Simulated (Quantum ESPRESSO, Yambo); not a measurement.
# BiSCl (2H monolayer (Janus)): G0W0 with Yambo, start to end, part 3 of 3

Wanted: ground state, empty states, screening and self-energy for BiSCl (2H monolayer (Janus)).

Quantum ESPRESSO 7.5 and Yambo 5.3.0; PBE and many-body steps on it, plane waves. Known limits of the many-body steps: not at the basis limit; no spin-orbit coupling.

So far. Step 3 (Bands along the symmetry lines): The gap is 2.286 eV, −0.016 eV from the run before at this level. Step 4 (Empty states on the mesh, 9×9×1 mesh, 83 bands): On this mesh the gap is 2.302 eV.

## Step 6: Screening and self-energy, 9×9×1 mesh, 83 bands, screening to 74.8 eV

G0W0 replaces the xc potential by the self-energy, built once from these orbitals. Only a window of levels is corrected, while the sums run over the empty bands that the input names.

This step: G0W0 on PBE, plane waves, norm-conserving pseudopotentials.

gw1.in reads:

```
HF_and_locXC
gw0
dyson
ppa
em1d
rim_cut
rim_w
RandQpts= 3000000
RandGvec= 100 RL
CUTGeo= "slab z"
RandGvecW= 9 RL
EXXRLvcs= 76 Ry
VXCRLvcs= 304 Ry
Chimod= "HARTREE"
% BndsRnXp
 1 | 83 |
%
NGsBlkXp= 5.5 Ry
% LongDrXp
 1 | 1 | 0 |
%
% GbndRnge
 1 | 83 |
%
DysSolver= "n"
ExtendOut
PPAPntXp= 27.21138 eV
% QPkrange
 6 | 6 | 17 | 20 |
 5 | 5 | 17 | 20 |
 3 | 3 | 17 | 20 |
 1 | 1 | 17 | 20 |
%
```

Run with:

```
$ OMP_NUM_THREADS=1 mpirun -n 4 yambo -F gw1.in -J gw1 -C gw1 > gw1.log
```

The program printed:

```text
 Yambo, version 5.3.0

 [02] CORE Variables Setup
 =========================

  [... cell, symmetries and grids as in the set-up ...]

  [02.05] Energies & Occupations
  ==============================

  [X] === General ===
  [X] Electronic Temperature                        :  0.000000  0.000000 [eV K]
  [X] Bosonic    Temperature                        :  0.000000  0.000000 [eV K]
  [X] Finite Temperature mode                       : no
  [X] El. density                                   :  0.17974E+24 [cm-3]
  [X] Fermi Level                                   : -1.765516 [eV]

  [X] === Gaps and Widths ===
  [X] Conduction Band Min                           :  2.301952 [eV]
  [X] Valence Band Max                              :  0.000000 [eV]
  [X] Filled Bands                                  :  18
  [X] Empty Bands                                   :   19   83
  [X] Direct Gap                                    :  2.726958 [eV]
  [X] Direct Gap localized at k                     :  3
  [X] Indirect Gap                                  :  2.301952 [eV]
  [X] Indirect Gap between kpts                     :   6   5
  [X] Last valence band width                       :  0.523476 [eV]
  [X] 1st conduction band width                     :  0.667718 [eV]

 [03] Transferred momenta grid and indexing
 ==========================================

 IBZ Q-points                                      :  12
 BZ  Q-points                                      :   81

 K/Q-points units:
 rlu = crystal or reduced units; cc = cartesian coordinates; iku = interal k-units

 Q [ 1]         [rlu]:  0.000000  0.000000  0.000000
 Q [ 2]         [rlu]:  0.22543E-17  0.11111       0.0000
 Q [ 3]         [rlu]:  0.45087E-17  0.22222       0.0000
 Q [ 4]         [rlu]:  0.67630E-17  0.33333       0.0000
 Q [ 5]         [rlu]:  0.90174E-17  0.44444       0.0000
 Q [ 6]         [rlu]:  0.111111  0.111111  0.000000
 Q [ 7]         [rlu]:  0.111111  0.222222  0.000000
 Q [ 8]         [rlu]:  0.111111  0.333333  0.000000
 Q [ 9]         [rlu]:  0.111111  0.444444  0.000000
 Q [10]         [rlu]:  0.222222  0.222222  0.000000
 Q [11]         [rlu]:  0.222222  0.333333  0.000000
 Q [12]         [rlu]:  0.333333  0.333333  0.000000

 [04] Coloumb potential Random Integration (RIM)
 ===============================================

 Performing RIM of v_slab

  [04.01] RIM initialization
  ==========================

  * Diagonal components only detected *

  8 x (sBL volume)        :  0.018126 [a.u.]
  sBZ random points       :  3000000
  Points outside the sBZ  :  24001124
  RL volume               :  0.183526 [a.u.]
  Integrated volume       :  0.183517 [a.u.]

  [04.02] RIM integrals
  =====================

  Gamma point sphere radius             :  0.025509 [a.u.]
  Points outside the sphere             :  2398760
  [Int_sBZ(q=0) 1/q^2]*(Vol_sBZ)^(-1/3) =:  7.100075
                                 should be <:  7.795600

  Summary of Coulomb integrals for non-metallic bands |Q|[au] RIM/Bare

  Q [1] 0.100000E-4 0.910780 * Q [2] 0.108642 0.848024
  Q [6] 0.188173 0.962431 * Q [3] 0.217283 0.980131
  Q [7] 0.287438 1.000141 * Q [4] 0.325925 1.004063
  Q [10] 0.376345 1.006018 * Q [8] 0.391713 1.006183
  Q [5] 0.434566 1.006178 * Q [11] 0.473557 1.005830
  Q [9] 0.497858 1.005521 * Q [12] 0.564518 1.004657
  Non-periodic chartesian directions : none
  Optical renormalization            :  28.34589 [au]
  Polarizability dimension           : length

 [05] Coloumb potential CutOffslab
 =================================

 Cut directionsZ
 Slab Cutoff:Z
 Symmetry test passed : yes

 [06] Dipoles
 ============

  [06.01] Setup: observables and procedures
  =========================================

  [WARNING] [x,Vnl] slows the Dipoles computation. To neglect it rename the ns.kb_pp file

 [07] Dynamic Dielectric Matrix (PPA)
 ====================================

 [WR./gw1//ndb.pp]---------------------------------------------------------------
  Brillouin Zone Q/K grids (IBZ/BZ)                :   12   81   12   81
  RL vectors                                       :  17855 [WF]
  Coulomb cutoff potential                         : slab z
  Electronic Temperature                           :  0.000000 [K]
  Bosonic    Temperature                           :  0.000000 [K]
  PPA    diel. fun.  energies                      : Perdew, Burke & Ernzerhof(X)+Perdew, Burke & Ernzerhof(C)
  wavefunctions                                    : Perdew, Burke & Ernzerhof(X)+Perdew, Burke & Ernzerhof(C)
  Global Gauge                                     : length
  X matrix size                                    :   329
  X band range                                     :    1   83
  X e/h energy range                               : -1.000000 -1.000000 [eV]
  X Time ordering                                  : R
  X Hxc Kernel                                     : HARTREE
  X Drude frequency                                :  0.000000  0.000000
  X poles                                          :  100.0000 [o/o]
  RL vectors in the sum                            :  17855
  [r,Vnl] included                                 : yes
  Field direction                                  :  0.707107E-5  0.707107E-5   0.00000
  BZ energy Double Grid                            : no
  BZ energy DbGd points                            : 0
  BZ Q point size factor                           : -1.000000
  X Optical Averaged directions                    : none

 [08] Local Exchange-Correlation + Non-Local Fock
 ================================================

 [VXC] Plane waves :  121123
 [EXS] Plane waves :  15169

 QP @ state[ 1 ] K range:  1  1
 QP @ state[ 1 ] b range:  17  20
 QP @ state[ 2 ] K range:  3  3
 QP @ state[ 2 ] b range:  17  20
 QP @ state[ 3 ] K range:   5   6
 QP @ state[ 3 ] b range:  17  20

 [xc] Functional : Perdew, Burke & Ernzerhof(X)+Perdew, Burke & Ernzerhof(C)
 [xc] LIBXC used to calculate xc functional
  PP Number of Atomic Species                      :  3
  NLCC RL compoments                               :  121123
  PP Number of Atomic Species                      :  3
  NLCC RL compoments                               :  121123

 [xc] E_xc :  -22.12250 [Ha]
      E_xc :  -44.24501 [Ry]

  Local XC kind (lXC) : Perdew, Burke & Ernzerhof(X)+Perdew, Burke & Ernzerhof(C)
  Non-Local XC kind (nlXC) : Hartree-Fock

  Corrections @ K [1] :  [eV]
 <17|nlXC|17> = -16.35291  0.53335E-17 <17|lXC|17> = -13.47087 -0.94408E-16
 <18|nlXC|18> = -15.01503  0.42388E-18 <18|lXC|18> = -12.48465  0.000000
 <19|nlXC|19> = -7.884866 -0.90277E-18 <19|lXC|19> = -11.40855 -0.23602E-16
 <20|nlXC|20> = -8.322555 -0.15040E-17 <20|lXC|20> = -12.31409 -0.94408E-16

  Corrections @ K [3] :  [eV]
 <17|nlXC|17> = -16.93363 -0.13378E-16 <17|lXC|17> = -13.63373 -0.37763E-15
 <18|nlXC|18> = -15.82993 -0.31784E-17 <18|lXC|18> = -13.39021  0.28323E-15
 <19|nlXC|19> = -7.957340 -0.30391E-18 <19|lXC|19> = -11.41477  0.94408E-16
 <20|nlXC|20> = -8.285996 -0.70340E-18 <20|lXC|20> = -12.33308  0.000000

  Corrections @ K [5] :  [eV]
 <17|nlXC|17> = -17.09120  0.40165E-17 <17|lXC|17> = -13.58296  0.18882E-15
 <18|nlXC|18> = -16.19781 -0.16569E-18 <18|lXC|18> = -13.09638  0.94408E-16
 <19|nlXC|19> = -7.921661  0.71487E-18 <19|lXC|19> = -11.22073 -0.47204E-16
 <20|nlXC|20> = -7.714201 -0.33530E-18 <20|lXC|20> = -11.71416 -0.94408E-16

  Corrections @ K [6] :  [eV]
 <17|nlXC|17> = -16.99711  0.58944E-17 <17|lXC|17> = -13.63484 -0.94408E-16
 <18|nlXC|18> = -16.00989  0.28905E-17 <18|lXC|18> = -13.58825  0.70806E-16
 <19|nlXC|19> = -7.909868 -0.12078E-17 <19|lXC|19> = -11.53614  0.000000
 <20|nlXC|20> = -8.385369 -0.13785E-17 <20|lXC|20> = -12.24968  0.000000

 [09] Dyson equation: Newton solver
 ==================================

  [09.01] RIM-W interpolation
  ===========================

  [WARNING] RIM-W works only for 2D semiconductors with slab cutoff
  Found compatible q grid: 2D
  q_min[ 1 ]:  0.11111      0.22022E-11   0.0000     [rlu]
   0.111111  0.055556  0.000000 [iku]
  q_min[ 2 ]:  0.22543E-17  0.11111       0.0000     [rlu]
   0.22543E-17  0.11111       0.0000     [iku]
  G-vectors :   9
  G-vectors loaded:   59
  Number of interpolated frequencies:  2

  Evaluating coefficients q = 0
  Evaluating coefficients q = 0

  [09.02] RIM-W integrals
  =======================

  8 x (sBL volume)        :  0.018126 [a.u.]
  sBZ random points       :  3000000
  Points outside the sBZ  :  24001124
  RL volume               :  0.183526 [a.u.]
  Integrated volume       :  0.183517 [a.u.]

  [09.03] RIM integrals
  =====================

  Comparison between head Wc = W - v averages: < Wc > [au] RIM-W/RIM

   < -Wc [Q = 1] > 0.167593E-1 0.164479E-4 * < -Wc [Q = 2] > 0.004562 0.004485
   < -Wc [Q = 3] > 0.001130 0.001120 * < -Wc [Q = 4] > 0.434962E-3 0.431959E-3
   < -Wc [Q = 5] > 0.208630E-3 0.207626E-3 * < -Wc [Q = 6] > 0.001551 0.001535
   < -Wc [Q = 7] > 0.591711E-3 0.587494E-3 * < -Wc [Q = 8] > 0.274294E-3 0.272962E-3
   < -Wc [Q = 9] > 0.145245E-3 0.144726E-3 * < -Wc [Q = 10] > 0.304804E-3 0.303375E-3
   < -Wc [Q = 11] > 0.167501E-3 0.166971E-3 * < -Wc [Q = 12] > 0.103569E-3 0.103330E-3

  Comparison between head Wc = W - v averages: < Wc > [au] RIM-W/RIM

   < -Wc [G = 1,G`=0] > 0.167593E-1 0.164479E-4 * < -Wc [G = 2,G`=0] >-0.727386E-3  0.00000
   < -Wc [G = 3,G`=0] >-0.727374E-3  0.00000 * < -Wc [G = 4,G`=0] >-0.115487E-4  0.00000
   < -Wc [G = 5,G`=0] >-0.115500E-4  0.00000 * < -Wc [G = 6,G`=0] > 0.657460E-4  0.00000
   < -Wc [G = 7,G`=0] > 0.657495E-4  0.00000 * < -Wc [G = 8,G`=0] >-0.556719E-5  0.00000
   < -Wc [G = 9,G`=0] >-0.556749E-5  0.00000

 [10] G0W0 (W PPA)
 =================

 [  GW  ] Bands range     :    1   83
 [GW/PPA] G damping       :  0.100000 [eV]

 QP @ state[ 1 ] K range:  1  1
 QP @ state[ 1 ] b range:  17  20
 QP @ state[ 2 ] K range:  3  3
 QP @ state[ 2 ] b range:  17  20
 QP @ state[ 3 ] K range:   5   6
 QP @ state[ 3 ] b range:  17  20

  Sc/G bands                                       :    1   83
  Sc/G damping                                     :  0.100000 ev
  Sc bands terminator                              : no
  Sx RL components                                 :  15169

  QP @ state[ 1 ] K range                          :  1  1
  QP @ state[ 1 ] b range                          :  17  20
  QP @ state[ 2 ] K range                          :  3  3
  QP @ state[ 2 ] b range                          :  17  20
  QP @ state[ 3 ] K range                          :   5   6
  QP @ state[ 3 ] b range                          :  17  20
  GF energies kind                                 : Perdew, Burke & Ernzerhof(X)+Perdew, Burke & Ernzerhof(C)
  GF WF`s kind                                     : Perdew, Burke & Ernzerhof(X)+Perdew, Burke & Ernzerhof(C)
  Xs energies kind                                 : Perdew, Burke & Ernzerhof(X)+Perdew, Burke & Ernzerhof(C)
  Xs WF`s kind                                     : Perdew, Burke & Ernzerhof(X)+Perdew, Burke & Ernzerhof(C)

 [14] Game Over & Game summary
```

Numbers from this step:

- G0W0 gap on the mesh: 3.593 eV
- starting gap on the mesh: 2.302 eV
- k of the valence top: 0.1111, 0.1111, 0
- k of the conduction bottom: 0, 0.4444, 0
- least direct G0W0 gap on the computed points: 4.106 eV
- Z at the valence top: 0.7671
- Z at the conduction bottom: 0.7974

The gap on the mesh goes from 2.30 eV to 3.59 eV, a correction of +1.29 eV.

Limits: finite bands, cutoff and mesh; no spin-orbit coupling. v1 is the top filled band, c1 the lowest empty one. Levels before and after the correction, in eV, zero at the valence-band top of each column:

```
           conduction bottom  valence top
Kohn-Sham               2.30         0.00
     G0W0               3.59         0.00
```

```
                        level  energy (eV)
Kohn-Sham      (0 0.444 0) v2       -0.947
Kohn-Sham      (0 0.444 0) v1       -0.523
Kohn-Sham      (0 0.444 0) c1        2.302
Kohn-Sham      (0 0.444 0) c2        4.000
Kohn-Sham  (0.111 0.111 0) v2       -0.789
Kohn-Sham  (0.111 0.111 0) v1        0.000
Kohn-Sham  (0.111 0.111 0) c1        2.916
Kohn-Sham  (0.111 0.111 0) c2        3.420
     G0W0      (0 0.444 0) v2       -1.184
     G0W0      (0 0.444 0) v1       -0.679
     G0W0      (0 0.444 0) c1        3.593
     G0W0      (0 0.444 0) c2        5.553
     G0W0  (0.111 0.111 0) v2       -0.957
     G0W0  (0.111 0.111 0) v1        0.000
     G0W0  (0.111 0.111 0) c1        4.328
     G0W0  (0.111 0.111 0) c2        4.972
```

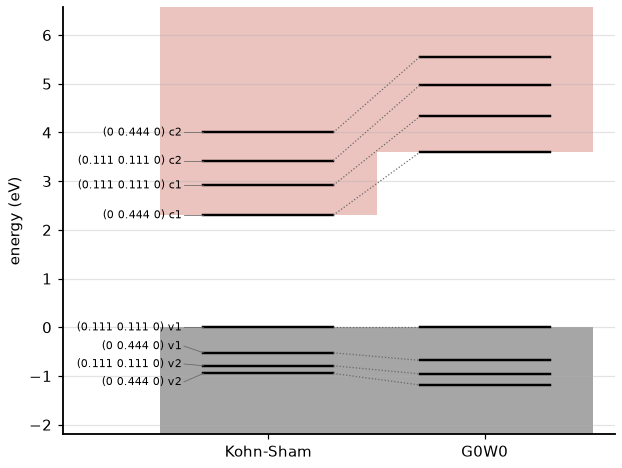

Levels before and after the correction. Shaded: valence and conduction bands.

## Step 7: Where the time went

Times are wall times on the hardware named with each run, good to a factor of about two.

```
                          step     time  memory (GiB)
                  ground state     23 s          0.67
bands along the symmetry lines     14 s          0.49
      empty states on the mesh     38 s          0.79
```

## Step 8: Summary of results

```
PBE gap              : 2.29 eV, indirect
G0W0 gap on the mesh : 3.59 eV
GW settings          : 9×9×1 mesh, 83 bands, screening to 74.8 eV, Godby-Needs plasmon pole
known limits         : not at the basis limit; no spin-orbit coupling
```

G0W0 moves the gap on the mesh from 2.30 eV to 3.59 eV (+1.29 eV), with Z of 0.77 and 0.80 at the edges. The dearest step here is «screening and self-energy». Bands and cutoff are finite, so the gap is not at the basis limit. The miss can reach some tenths of an eV and take either sign; the mesh is an error of its own. Where an edge is built on 6p states of lead, bismuth or thallium, scalar-relativistic gaps usually stand too wide, by a few tenths to over one eV. The many-body steps are scalar-relativistic: spin-orbit coupling is not in them.

[Paths, hosts, dates, memory and timing lines, banners, echoed tables and standing remarks are left out of the program output.]

[Logs are printed without paths, hosts, clocks, repeated set-up lines and the standing remarks that a program may print on its own settings, such as how far it seeks lower states.]

[Runs of the session that timed out or met a known fault of the program may be left out.]

[Hosts, paths, dates, database ids (printed as entryN), source tags and the programs' standing remarks are cut or masked in the printed files.]
